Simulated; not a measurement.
# Pd: candidate structures, part 2 of 4

Aim: relax 2 candidate structures of Pd by the same steps and rank them by energy.

DFT PBE, scalar-relativistic, plane waves, PAW. The steps go on from the part before.

## (3) Rough relaxation on the coarse mesh (candidate A)

The input, input.yaml:

```yaml
crystal:
  lattice:
    - [4.9575973867, 0.0, 0.0]
    - [0.0, 4.9575973867, 0.0]
    - [0.0, 0.0, 4.9575973867]
  atoms:
    - { symbol: Pd, position: [0.5, 0.5, 0.5] }
    - { symbol: Pd, position: [0.0, 0.0, 0.0] }
    - { symbol: Pd, position: [0.25, 0.0, 0.5] }
    - { symbol: Pd, position: [0.5, 0.25, 0.0] }
    - { symbol: Pd, position: [0.5, 0.75, 0.0] }
    - { symbol: Pd, position: [0.75, 0.0, 0.5] }
    - { symbol: Pd, position: [0.0, 0.5, 0.75] }
    - { symbol: Pd, position: [0.0, 0.5, 0.25] }
basis:
  ecutwfc: 420
kpoints:
  mp_grid: { grid: [4, 4, 4] }
hamiltonian:
  xc: pbe
scf:
  occupations: { method: gaussian, width: 0.1 }
  lower_state_search: "off"
output:
  forces: true
  stress: true
  eigenvalues: true
relax:
  adjacent_minimum: "off"
  f_tol: 0.04
  max_steps: 70
  cell: { stress_tol: 0.4 }
```

Log:

```text
Warning: RAYON_NUM_THREADS=1 ignored (pool sized by the plan → 1); use --threads N
Engine: dft, x86_64-unknown-linux-gnu
Pseudopotentials: kind: paw
Pseudopotential: Pd, paw, valence charge 18, recommended cutoff 420 eV (normal), Pd.paw
Functional definition: PBE
  parameter kappa = 0.804
  parameter beta = 0.06672455060314922
  exchange = pbe_x(kappa = kappa, mu = beta*pi^2/3)
  correlation = pbe_c(beta = beta)
Crystal: 8 atoms, lattice volume = 121.847 Å³
Basis set: ecut = 420 eV, 2373 PW (Γ), exchange–correlation on 72×72×72 points (8 copies of the dense FFT grid, shifted against one another)
Bands: 87, of which v1, the nominal top of the filled ones, is band 72 counted from 1 (71 counted from 0)
Symmetry: 48 space group operations
Space group: Pm-3n (ITA 223), of the structure as read, at distance tolerance 5.0e-5 Å
k-points: 10 of 64
Non-local potential: Pd, projectors of the file, l = 0: 2, l = 1: 2, l = 2: 2, l = 3: 1
PAW form: soft (Blöchl's): semilocal exchange-correlation on the pseudo side does not see the compensation charge
PAW one-centre angular grid: Pd, 590 points (default); XC on 64 Gauss nodes
Initial density: superposition of atomic densities (neutral atoms: chi_scale 0, normalization atom), corrected by the library's trained network
Initial wavefunctions: pseudopotential atomic-orbital guess
Functional: x = pbe(κ = 0.804, μ = 0.2195149727645171), c = pbe(β = 0.06672455060314922)
SCF iter   1: F=—  HF=-55781.737022 eV  |F-HF|=—  |Δ(HF+E_count)|=         —  Δρ=9.36e-3  dr2=3.74e-2  ethr=1.77e-3  ⟨swp⟩=5.2  Hψ=3083  notcnv=0  defer=24
preconditioner: auto → Kerker (q_TF=auto, 2.805 Å⁻¹)  [metal: Δε(μ)=0.085 eV  Ē_g=8.555 eV  σ=0.100 eV  W_gap=0.45  n_scr=32 (ndim 8)  ℏωp=30.1 eV  f_vac=0.000  D(μ)=13.65/eV (n_scr^D=178)]
SCF iter   2: F=—  HF=-55781.731709 eV  |F-HF|=—  |Δ(HF+E_count)|=   5.31e-3  Δρ=4.63e-3  dr2=8.03e-3  ethr=2.59e-5  ⟨swp⟩=1.1  Hψ=1022  notcnv=0  defer=29
SCF iter   3: F=—  HF=-55781.730721 eV  |F-HF|=—  |Δ(HF+E_count)|=   9.88e-4  Δρ=5.99e-4  dr2=2.84e-4  ethr=5.58e-6  ⟨swp⟩=2.2  Hψ=1016  notcnv=0  defer=29
SCF iter   4: F=—  HF=-55781.730716 eV  |F-HF|=—  |Δ(HF+E_count)|=   4.60e-6  Δρ=1.59e-4  dr2=1.95e-5  ethr=1.97e-7  ⟨swp⟩=2.3  Hψ=1101  notcnv=0  defer=29
SCF iter   5: F=—  HF=-55781.730840 eV  |F-HF|=—  |Δ(HF+E_count)|=   1.24e-4  Δρ=2.45e-5  dr2=5.73e-7  ethr=1.36e-8  ⟨swp⟩=2.5  Hψ=1155  notcnv=0  defer=29
SCF iter   6: F=-55781.730840 eV  HF=-55781.730841 eV  |F-HF|=2.18e-8  |Δ(HF+E_count)|=   1.17e-7  Δρ=6.82e-6  dr2=5.20e-8  ethr=6.94e-11  ⟨swp⟩=8.6  Hψ=3565  notcnv=0
SCF 1 converged in 6 iterations: F = -55781.730840 eV  dr2 = 5.20e-8
relax step   1: F+E_penalty+E_count = -55781.73084049 eV  Δ(F+E_penalty+E_count) = +0.000e0 eV  max|allowed force component| = 2.320e-17 eV/Å  Δτ_max = 0.0000 Å  P = +5.996 GPa  Ω = 121.847 Å³  (6 SCF iters, dr2 threshold 1.00e-7 eV, accepted)
Crystal: 8 atoms, lattice volume = 129.646 Å³
Basis set: ecut = 420 eV, 2517 PW (Γ), exchange–correlation on 72×72×72 points (8 copies of the dense FFT grid, shifted against one another)
Initial density: handed on by an earlier stage of this run
Initial wavefunctions: those handed on with the density
iter 1 solved again at ethr=3.20e-5 eV; its pass at ethr=3.10e-3 eV (dr2=4.60e-2 eV) is discarded
SCF iter   1: F=—  HF=-55781.769210 eV  |F-HF|=—  |Δ(HF+E_count)|=         —  Δρ=5.96e-3  dr2=4.63e-2  ethr=3.20e-5  ⟨swp⟩=1.6  Hψ=3941  notcnv=0
preconditioner: auto → Kerker (q_TF=auto, 2.776 Å⁻¹)  [metal: Δε(μ)=0.035 eV  Ē_g=8.064 eV  σ=0.100 eV  W_gap=0.20  n_scr=56 (ndim 8)  ℏωp=29.2 eV  f_vac=0.000  D(μ)=15.25/eV (n_scr^D=202)]
SCF iter   2: F=—  HF=-55781.762612 eV  |F-HF|=—  |Δ(HF+E_count)|=   6.60e-3  Δρ=3.51e-3  dr2=1.46e-2  ethr=3.20e-5  ⟨swp⟩=1.0  Hψ=870  notcnv=0
SCF iter   3: F=—  HF=-55781.760409 eV  |F-HF|=—  |Δ(HF+E_count)|=   2.20e-3  Δρ=6.27e-4  dr2=4.64e-4  ethr=1.02e-5  ⟨swp⟩=2.4  Hψ=1181  notcnv=0
SCF iter   4: F=—  HF=-55781.760658 eV  |F-HF|=—  |Δ(HF+E_count)|=   2.50e-4  Δρ=1.41e-4  dr2=1.36e-5  ethr=3.22e-7  ⟨swp⟩=2.0  Hψ=1135  notcnv=0
iter 5 did not close the SCF: its close was put off for the readings that it lacked (scf_convergence_deferred on its scf_iter line)
SCF iter   5: F=-55781.760666 eV  HF=-55781.760666 eV  |F-HF|=6.66e-9  |Δ(HF+E_count)|=   8.19e-6  Δρ=2.83e-5  dr2=7.77e-7  ethr=9.45e-9  ⟨swp⟩=2.1  Hψ=1173  notcnv=0
SCF iter   6: F=-55781.760666 eV  HF=-55781.760666 eV  |F-HF|=8.43e-9  |Δ(HF+E_count)|=   8.85e-8  Δρ=7.15e-6  dr2=5.10e-8  ethr=5.39e-10  ⟨swp⟩=2.8  Hψ=2707  notcnv=0
the search or the solves at the SCF's close seem to have found levels that the self-consistency loop had missed (the run counts 1). By its estimate they hold under 1e-12 electrons; where the run keeps them, the occupations were computed again with them
SCF 2 converged in 6 iterations: F = -55781.760666 eV  dr2 = 5.10e-8
relax step   2: F+E_penalty+E_count = -55781.76066638 eV  Δ(F+E_penalty+E_count) = -2.983e-2 eV  max|allowed force component| = 6.245e-17 eV/Å  Δτ_max = 0.0000 Å  P = -3.972 GPa  Ω = 129.646 Å³  energy of the carried Pulay correction = -3.367e-3 eV  (6 SCF iters, dr2 threshold 8.00e-7 eV, accepted)
Crystal: 8 atoms, lattice volume = 126.422 Å³
iter 1 solved again at ethr=6.45e-6 eV; its pass at ethr=3.10e-3 eV (dr2=9.29e-3 eV) is discarded
SCF iter   1: F=—  HF=-55781.807679 eV  |F-HF|=—  |Δ(HF+E_count)|=         —  Δρ=2.49e-3  dr2=7.82e-3  ethr=6.45e-6  ⟨swp⟩=2.0  Hψ=4139  notcnv=0
preconditioner: auto → Kerker (q_TF=auto, 2.788 Å⁻¹)  [metal: Δε(μ)=0.078 eV  Ē_g=8.235 eV  σ=0.100 eV  W_gap=0.42  n_scr=32 (ndim 8)  ℏωp=29.5 eV  f_vac=0.000  D(μ)=14.73/eV (n_scr^D=202)]
SCF iter   2: F=—  HF=-55781.806500 eV  |F-HF|=—  |Δ(HF+E_count)|=   1.18e-3  Δρ=1.44e-3  dr2=2.37e-3  ethr=5.43e-6  ⟨swp⟩=1.0  Hψ=870  notcnv=0
SCF iter   3: F=—  HF=-55781.806118 eV  |F-HF|=—  |Δ(HF+E_count)|=   3.82e-4  Δρ=2.71e-4  dr2=8.70e-5  ethr=1.65e-6  ⟨swp⟩=2.5  Hψ=1181  notcnv=0
SCF iter   4: F=—  HF=-55781.806279 eV  |F-HF|=—  |Δ(HF+E_count)|=   1.61e-4  Δρ=5.91e-5  dr2=2.25e-6  ethr=6.04e-8  ⟨swp⟩=2.1  Hψ=1180  notcnv=0
iter 5 did not close the SCF: its close was put off for the readings that it lacked (scf_convergence_deferred on its scf_iter line)
SCF iter   5: F=-55781.806280 eV  HF=-55781.806280 eV  |F-HF|=2.56e-9  |Δ(HF+E_count)|=   1.32e-6  Δρ=1.13e-5  dr2=1.21e-7  ethr=1.56e-9  ⟨swp⟩=2.1  Hψ=1195  notcnv=0
SCF iter   6: F=-55781.806280 eV  HF=-55781.806280 eV  |F-HF|=4.73e-10  |Δ(HF+E_count)|=   1.18e-8  Δρ=2.88e-6  dr2=8.36e-9  ethr=8.41e-11  ⟨swp⟩=1.7  Hψ=2239  notcnv=0
SCF 3 converged in 6 iterations: F = -55781.806280 eV  dr2 = 8.36e-9
relax step   3: F+E_penalty+E_count = -55781.80628010 eV  Δ(F+E_penalty+E_count) = -4.561e-2 eV  max|allowed force component| = 2.657e-17 eV/Å  Δτ_max = 0.0000 Å  P = -0.326 GPa  Ω = 126.422 Å³  energy of the carried Pulay correction = -2.001e-3 eV  (6 SCF iters, dr2 threshold 8.00e-7 eV, accepted)
Initial wavefunctions: pseudopotential atomic-orbital guess (no wavefunctions were taken with the density)
iter 1 solved again at ethr=1.24e-8 eV; its pass at ethr=3.10e-3 eV (dr2=1.78e-5 eV) is discarded
SCF iter   1: F=—  HF=-55781.807395 eV  |F-HF|=—  |Δ(HF+E_count)|=         —  Δρ=3.14e-4  dr2=3.99e-6  ethr=1.24e-8  ⟨swp⟩=3.2  Hψ=5244  notcnv=0
preconditioner: auto → Kerker (q_TF=auto, 2.788 Å⁻¹)  [metal: Δε(μ)=0.069 eV  Ē_g=8.242 eV  σ=0.100 eV  W_gap=0.37  n_scr=32 (ndim 8)  ℏωp=29.5 eV  f_vac=0.000  D(μ)=14.74/eV (n_scr^D=202)]
SCF iter   2: F=—  HF=-55781.807831 eV  |F-HF|=—  |Δ(HF+E_count)|=   4.36e-4  Δρ=1.60e-4  dr2=1.01e-6  ethr=2.77e-9  ⟨swp⟩=2.0  Hψ=1479  notcnv=0
SCF iter   3: F=—  HF=-55781.807923 eV  |F-HF|=—  |Δ(HF+E_count)|=   9.27e-5  Δρ=1.07e-5  dr2=7.45e-9  ethr=6.99e-10  ⟨swp⟩=2.7  Hψ=1457  notcnv=0
iter 4 did not close the SCF: its close was put off for the readings that it lacked (scf_convergence_deferred on its scf_iter line)
SCF iter   4: F=-55781.807924 eV  HF=-55781.807924 eV  |F-HF|=1.53e-10  |Δ(HF+E_count)|=   3.79e-7  Δρ=6.99e-7  dr2=2.72e-10  ethr=5.17e-12  ⟨swp⟩=2.2  Hψ=1296  notcnv=0
iter 5 did not close the SCF: its close was put off for the readings that it lacked (scf_convergence_deferred on its scf_iter line)
SCF iter   5: F=-55781.807924 eV  HF=-55781.807924 eV  |F-HF|=0.00e0  |Δ(HF+E_count)|=  2.55e-10  Δρ=1.09e-7  dr2=1.41e-11  ethr=1.00e-12  ⟨swp⟩=1.0  Hψ=870  notcnv=0
SCF iter   6: F=-55781.807924 eV  HF=-55781.807924 eV  |F-HF|=1.46e-11  |Δ(HF+E_count)|=    0.00e0  Δρ=2.56e-8  dr2=8.17e-13  ethr=1.00e-12  ⟨swp⟩=1.7  Hψ=1898  notcnv=0
SCF 4 converged in 6 iterations: F = -55781.807924 eV  dr2 = 8.17e-13
relax step   4: F+E_penalty+E_count = -55781.80792374 eV  Δ(F+E_penalty+E_count) = -1.644e-3 eV  max|allowed force component| = 2.827e-17 eV/Å  Δτ_max = 0.0000 Å  P = -0.353 GPa  Ω = 126.422 Å³  stress off target by 3.53e-1 GPa  SCF on the basis re-selected at this cell (its energy is not comparable with the rows above)  (6 SCF iters)
basis re-selected at this cell: Δ(F+E_penalty+E_count) = -1.644e-3 eV, ΔP = -0.027 GPa vs the last step (what re-selecting the basis moved, of the pressure what is left beyond the Pulay correction that the steps carried, after the strain that the cell walked since its last selection, with what the two solves' SCF thresholds leave and, on support functions, any second-order correction that the steps lacked; it is no measure of the basis error at this ecutwfc). This SCF's stress stands 3.53e-1 GPa from its target on what of the cell is left free (relax.cell.stress_tol is 4.00e-1 GPa) and its largest allowed force component is 2.83e-17 eV/Å (relax.f_tol is 4.00e-2 eV/Å): within both
SCF converged after 6 iterations
Free energy (F): -55781.807924 eV
Harris-Foulkes:  -55781.807924 eV  (|F-HF|=1.46e-11)
Internal energy: -55781.734248 eV  (E = F + TS)
E sigma→0 (E₀):  -55781.771086 eV
Entropy (-TS):   -0.073676 eV (-9.210 meV/atom)
Fermi energy:    18.033562 eV
--- Per-component energies (eV) ---
  E_band       = -1308.195901
  E_kinetic    = 4105.713972
  E_local      = -14867.492978  (includes V_loc(G=0)·N_el)
  E_nonlocal   = 1740.706103
  E_hartree    = 6019.482993
  E_xc         = -1346.001868
  E_vxc        = -1688.295732  (∫ρ·V_xc dr)
  E_paw        = -30003.644669  (= ΣΔE_a)
  E_vpaw       = -2637.794935  (= ΣTr[D̂ρ^β])
  E_aug_tail   = 0.001639  (compensation charges beyond the density's cutoff)
  E_ewald      = -21430.499440
  E_smearing   = -0.073676  (= −TS)
  E_closure    = 0.000000  (closes the sum)
  Σ components = -55781.807924   (vs F -55781.807924, Δ=0.00e0)
--- Forces (eV/Å), atoms counted from 1 ---
  atom   1  Pd    -0.00000000     0.00000000     0.00000000
  atom   2  Pd     0.00000000     0.00000000    -0.00000000
  atom   3  Pd     0.00000000    -0.00000000     0.00000000
  atom   4  Pd     0.00000000    -0.00000000    -0.00000000
  atom   5  Pd    -0.00000000     0.00000000     0.00000000
  atom   6  Pd     0.00000000     0.00000000    -0.00000000
  atom   7  Pd    -0.00000000     0.00000000     0.00000000
  atom   8  Pd     0.00000000    -0.00000000    -0.00000000
  max |Σ_I F_I| component: 2.26e-17 eV/Å
--- Stress (GPa, compression-positive) ---
       -0.353087       0.000000      -0.000000
        0.000000      -0.353087       0.000000
       -0.000000       0.000000      -0.353087
  P = ⅓ Tr σ = -0.3531 GPa (-3.531 kbar)
--- Band table (eV; the first three rows and the last of 10) ---
  k-point 0: bands = ["-65.8404", "-65.8207", "-65.7998", "-65.7998", "-65.7913", "-65.7426", "-65.7426", "-65.7426", "-31.9710", "-31.9710", "-31.9379", "-31.6304", "-31.6304", "-31.6304", "-31.5895", "-31.5895", "-31.5895", "-31.4106", "-31.4106", "-31.4106", "-31.4068", "-31.4068", "-31.4068", "-31.4037", "-31.4037", "-31.4037", "-31.3813", "-31.3813", "-31.3813", "-31.3623", "-31.3623", "-31.3623", "11.4078", "13.0626", "13.0626", "13.8068", "13.9172", "13.9172", "13.9172", "14.1663", "14.5744", "14.5744", "14.5744", "14.7359", "14.7359", "14.7359", "15.0548", "15.1192", "15.1192", "15.2438", "15.2438", "15.8643", "15.8643", "15.8643", "16.4333", "16.4333", "16.4333", "16.7411", "16.7411", "16.7411", "16.8628", "16.8628", "16.8628", "17.1506", "17.1506", "17.4064", "17.4064", "17.8485", "17.8485", "17.8485", "18.0991", "18.0991", "18.0991", "20.4935", "20.4935", "20.4935", "21.9780", "21.9780", "22.2570", "26.9869", "26.9869", "27.1107", "27.1107", "27.1107", "27.6715", "28.1577", "28.1577"]
  k-point 1: bands = ["-65.8361", "-65.8216", "-65.8005", "-65.7965", "-65.7890", "-65.7511", "-65.7426", "-65.7426", "-31.9719", "-31.9582", "-31.8783", "-31.6279", "-31.6279", "-31.5982", "-31.5958", "-31.5958", "-31.5686", "-31.4868", "-31.4237", "-31.4235", "-31.4235", "-31.4096", "-31.4096", "-31.4004", "-31.3978", "-31.3922", "-31.3922", "-31.3845", "-31.3722", "-31.3722", "-31.3632", "-31.3632", "11.8420", "13.0055", "13.3542", "13.5809", "13.9434", "13.9817", "13.9817", "14.2371", "14.4169", "14.4299", "14.4299", "14.6100", "14.8955", "14.8955", "14.9012", "15.1929", "15.3044", "15.4629", "15.5901", "15.5985", "15.5985", "15.9920", "16.1514", "16.3231", "16.4211", "16.4211", "16.6470", "16.6470", "16.7245", "17.1216", "17.1651", "17.1651", "17.2456", "17.2787", "17.7381", "17.8487", "17.8487", "17.9625", "18.1062", "18.1204", "18.1204", "18.3256", "20.8012", "20.8012", "21.7799", "21.9920", "24.4540", "24.8608", "25.1337", "25.1337", "25.6549", "27.7822", "28.2463", "28.2463", "28.5508"]
  k-point 2: bands = ["-65.8273", "-65.8273", "-65.7991", "-65.7991", "-65.7711", "-65.7711", "-65.7426", "-65.7426", "-31.9679", "-31.9679", "-31.6876", "-31.6876", "-31.6263", "-31.6263", "-31.6004", "-31.6004", "-31.5410", "-31.5410", "-31.4473", "-31.4473", "-31.4341", "-31.4341", "-31.4084", "-31.4084", "-31.3925", "-31.3925", "-31.3848", "-31.3848", "-31.3655", "-31.3655", "-31.3649", "-31.3649", "12.7962", "12.7962", "13.3243", "13.3243", "14.0004", "14.0004", "14.1329", "14.1329", "14.1773", "14.1773", "14.7158", "14.7158", "14.9022", "14.9022", "15.1102", "15.1102", "15.4018", "15.4018", "15.5979", "15.5979", "16.0282", "16.0282", "16.1816", "16.1816", "16.3847", "16.3847", "16.4652", "16.4652", "16.5875", "16.5875", "17.1019", "17.1019", "17.4655", "17.4655", "17.5575", "17.5575", "17.5891", "17.5891", "18.0772", "18.0772", "18.5195", "18.5195", "21.2025", "21.2025", "21.6556", "21.6556", "23.8632", "23.8632", "24.1366", "24.1366", "28.8792", "28.8792", "28.9760", "28.9760", "29.1922"]
  k-point 9: bands = ["-65.8208", "-65.8208", "-65.7731", "-65.7731", "-65.7731", "-65.7731", "-65.7731", "-65.7731", "-31.7099", "-31.7099", "-31.7099", "-31.7099", "-31.7099", "-31.7099", "-31.5431", "-31.5431", "-31.5431", "-31.5431", "-31.5431", "-31.5431", "-31.4669", "-31.4669", "-31.4013", "-31.4013", "-31.4013", "-31.4013", "-31.4013", "-31.4013", "-31.3991", "-31.3991", "-31.3991", "-31.3991", "13.9180", "13.9180", "13.9180", "13.9180", "13.9180", "13.9180", "14.4086", "14.4086", "14.4086", "14.4086", "14.4326", "14.4326", "15.1419", "15.1419", "15.1419", "15.1419", "15.1419", "15.1419", "15.6103", "15.6103", "15.6103", "15.6103", "15.6103", "15.6103", "16.6202", "16.6202", "16.6202", "16.6202", "16.6202", "16.6202", "17.5972", "17.5972", "17.5972", "17.5972", "17.5972", "17.5972", "17.7119", "17.7119", "17.7119", "17.7119", "19.2273", "19.2273", "19.2273", "19.2273", "19.2273", "19.2273", "19.4840", "19.4840", "31.2003", "31.2003", "31.3327", "31.3327", "31.3327", "31.3327", "31.3327"]
--- Relaxed structure (3 steps of the walk, 3 accepted, 1 SCFs on fresh bases) ---
  F+E_penalty+E_count = -55781.80792374 eV   max|allowed force component| = 2.827e-17 eV/Å   (the final SCF, on the basis selected at the relaxed cell)
  cell:  # Å, volume = 126.4217 Å³
    - [5.018884532456003, -1.5046327690525278e-34, -6.419766481290786e-34]
    - [-4.072539361568842e-34, 5.018884532456003, 6.419766481290786e-35]
    - [-2.567906592516314e-34, 6.419766481290786e-35, 5.018884532456003]
  atoms:
    - { symbol: Pd, position: [0.5, 0.5, 0.5] }
    - { symbol: Pd, position: [-3.169049966086095e-35, 3.8392800067986374e-35, 5.1089233292050376e-36] }
    - { symbol: Pd, position: [0.25, -7.450934716751504e-35, 0.5] }
    - { symbol: Pd, position: [0.5, 0.25, 6.72759210677496e-36] }
    - { symbol: Pd, position: [0.5, 0.75, -2.9844205586445164e-36] }
    - { symbol: Pd, position: [0.75, -4.861064672639642e-35, 0.5] }
    - { symbol: Pd, position: [4.863593842604597e-35, 0.5, 0.75] }
    - { symbol: Pd, position: [4.0542594538196406e-35, 0.5, 0.25] }
```

Run time: 25 s. Hardware: 1 thread of an x86-64 CPU, shared host; peak memory 0.47 GiB.

Step by step:

| step | energy from step 1 (eV/cell) | largest force component (eV/Å) | pressure (GPa) | volume (Å³) |
| --- | --- | --- | --- | --- |
| 1 | 0.0000 | 0.0000 | 6.00 | 121.85 |
| 2 | -0.0298 | 0.0000 | -3.97 | 129.65 |
| 3 | -0.0754 | 0.0000 | -0.33 | 126.42 |
| 4 | -0.0771 | 0.0000 | -0.35 | 126.42 |

Step 1 is the start. Step 4 repeats the geometry before it on a plane-wave basis chosen anew for that cell, so its energy need not be comparable with the rows above.

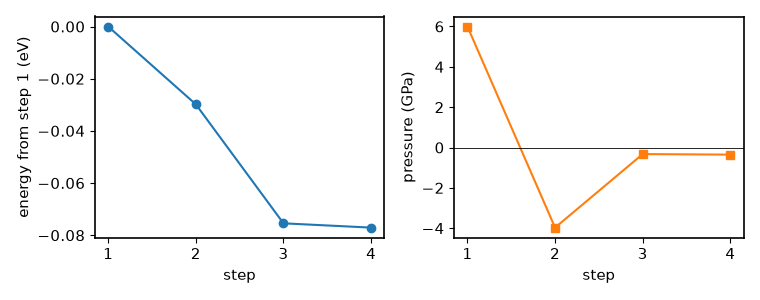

Energy and pressure along the relaxation.

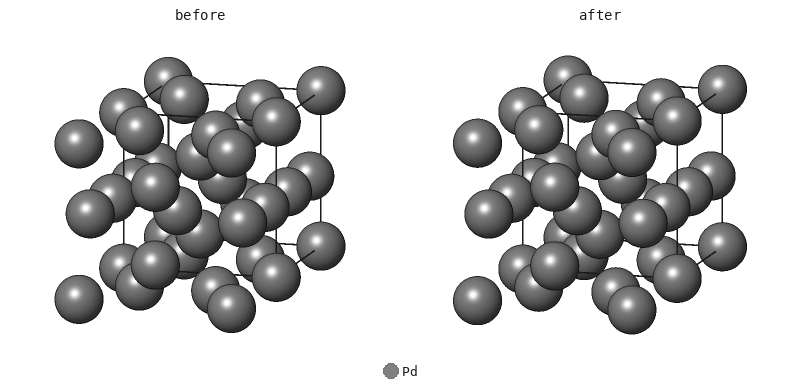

Before and after, at one scale.

|  | before | after | change |
| --- | --- | --- | --- |
| a (Å) | 4.958 | 5.019 | +1.2 % |
| b (Å) | 4.958 | 5.019 | +1.2 % |
| c (Å) | 4.958 | 5.019 | +1.2 % |
| volume (Å³/atom) | 15.23 | 15.80 | +3.8 % |
| shortest distance (Å) | 2.479 | 2.509 | +1.2 % |
| space group (0.01 Å) | Pm-3n | Pm-3n | same |

The run keeps the 48 symmetry operations of the start, so it could not have lowered the symmetry.

(Continued in part 3 of 4.)
